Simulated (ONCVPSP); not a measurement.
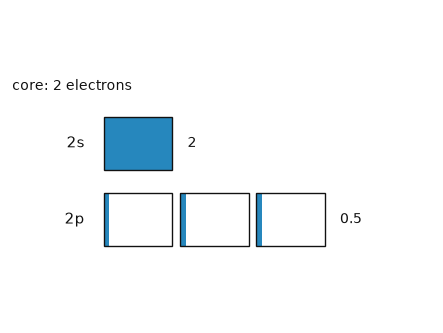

Figure 1. The valence shells of the reference configuration: a box for each of the 2l + 1 orbitals, shaded by the share of the shell that is filled, with the electron count at the right. The shells are those of the unaltered input.

## B: pseudopotential generation

Boron (B, Z = 5), core [He], reference valence 2s2 2p0.5 (an ion of charge +0.5), valence charge 3. (This line and the method describe the unaltered input from which the odd one was made.) Level asked for: ONCV potential, PBEsol, scalar-relativistic, made with ONCVPSP 4.0.1.

**What the run reported**

```tsv
quantity	value
outcome	refused by the program
hardware	1 CPU thread, shared host
```

**Diagnosis**

This input holds a deliberate fault: nproj of l = 0 set to 6. The generator stopped with the message “test_data: must have nproj in [1,5] (0 OK lloc=4 or 0)”.

**Input**
```
# ATOM AND REFERENCE CONFIGURATION
# atsym  z   nc   nv     iexc    psfile
  B 5.00    1    2  -116133      upf
#
#   n    l    f
    1    0    2.00
    2    0    2.00
    2    1    0.50
#
# PSEUDOPOTENTIAL AND OPTIMIZATION
# lmax
    1
#
#   l,   rc,      ep,       ncon, nbas, qcut
    0    1.55    0.00    4    9    4.80
    1    3.45    0.00    4    7    3.20
#
# LOCAL POTENTIAL
# lloc, lpopt,  rc(5),   dvloc0
    4    4    1.40   -1.00
#
# VANDERBILT-KLEINMAN-BYLANDER PROJECTORs
# l, nproj, debl
    0    6    1.60
    1    2    3.80
#
# MODEL CORE CHARGE
# icmod, fcfact, rcfact
    1    0.25    0.00
#
# LOG DERIVATIVE ANALYSIS
# epsh1, epsh2, depsh
   -2.00    5.00    0.02
#
# OUTPUT GRID
# rlmax, drl
    6.00    0.01
#
# TEST CONFIGURATIONS
# ncnf
    4
# nvcnf
#   n    l    f
    2
    2    0    2.00
    2    1    1.00
#
    2
    2    0    2.00
    2    1    0.00
#
    2
    2    0    1.00
    2    1    0.00
#
    2
    2    0    0.00
    2    1    3.00
#
```

Run as:
```bash
oncvpsp.x < B.dat > B.out
```

**Output (extracts)**
```
ONCVPSP  (Optimized Norm-Conservinng Vanderbilt PSeudopotential)
scalar-relativistic version 4.0.1

ONCVPSP  (Optimized Norm-Conservinng Vanderbilt PSeudopotential)
scalar-relativistic version 4.0.1 03/01/2019

While it is not required under the terms of the GNU GPL, it is
suggested that you cite D. R. Hamann, Phys. Rev. B 88, 085117 (2013)
in any publication utilizing these pseudopotentials.

test_data: must have nproj in [1,5] (0 OK lloc=4 or   0)
ERROR: test_data found   1 ERROR; stopping
```

The ONCVPSP run behind this lasted 0.01 s of wall time on one thread (processor not recorded).
